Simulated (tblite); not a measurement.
**SF5: frequency calculation**

SF5, multiplicity 2, SMILES F[S](F)(F)(F)F, computed with GFN2-xTB harmonic vibrations, gas phase (tblite 0.8.0).

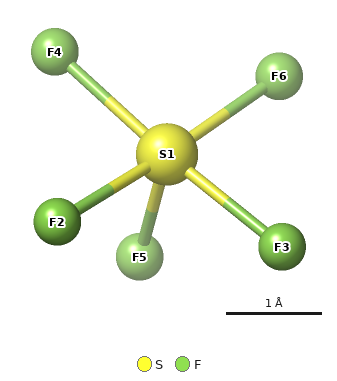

The structure as given in the input (ball-and-stick view, seen at a tilt; atoms are numbered from 1 in the order of the input). Bond lengths as drawn: F–S 1.64 to 1.70 Å.

## Input file
```
{"job": {"kind": "ir", "xc": "GFN2-xTB", "basis": "xTB"}, "charge": 0, "multiplicity": 2}
S     -0.000682    -0.031670     0.144675
F     -1.619753    -0.185750    -0.349124
F     -0.465902     1.111798     1.313553
F      0.477053    -1.049501    -1.129326
F     -0.121886    -1.275469     1.202163
F      1.632045     0.246182     0.526721
```

The first line tells a small driver script what to run in tblite; the rest is the geometry in Å.

Launched with:
```bash
OMP_NUM_THREADS=1 python <driver script> task.json out
```

## The program's output
```
mode    cm-1     km/mol
  1     127.7      0.00
  2     191.0      0.27
  3     191.6      0.27
  4     252.3     51.53
  5     253.2      0.79
  6     266.8     25.06
  7     267.4     25.12
  8     482.2      0.00
  9     534.2     51.05
 10     642.2    469.00
 11     642.3    468.89
 12     682.1    395.44
ZPE 27.114  H(298)-E 48.994  G(298)-E -53.830 kJ/mol  S 344.87 J/(mol K)
```

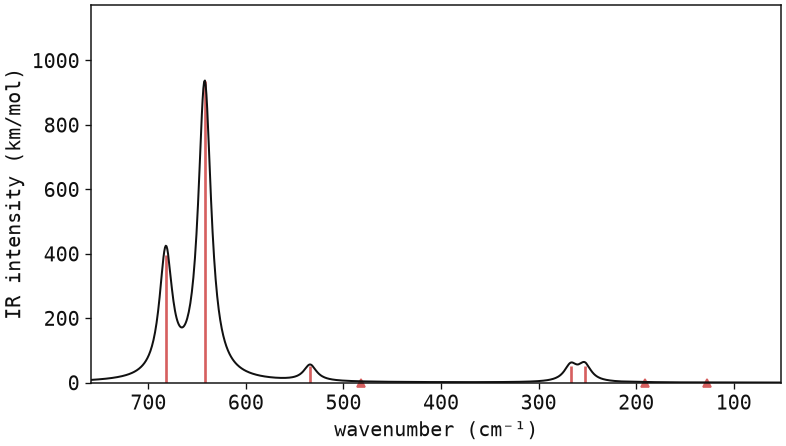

Harmonic infrared spectrum, unscaled: sticks (degenerate modes added up, dark ones marked on the axis) with a Lorentzian envelope of 16 cm⁻¹ full width, scaled to the tallest stick. 12 modes from 128 to 682 cm⁻¹, none imaginary. The strongest line is at 642 cm⁻¹ (938 km/mol). All modes, in cm⁻¹ (km/mol): 128 (0.0), 191 (0.3), 192 (0.3), 252 (52), 253 (0.8), 267 (25), 267 (25), 482 (0.0), 534 (51), 642 (469), 642 (469), 682 (395).

## Summary

```csv
quantity,value
outcome,converged
total energy,−733.8887 eV
zero-point energy,6.4800 kcal/mol
hardware,"1 CPU thread, shared host"
peak memory,0.39 GiB
```

Time and hardware: the GFN2-xTB harmonic vibrations run behind this (6 atoms in its input) took 0.26 s on one thread of Arm Neoverse N1. The machine was shared with other jobs, which can slow a run.
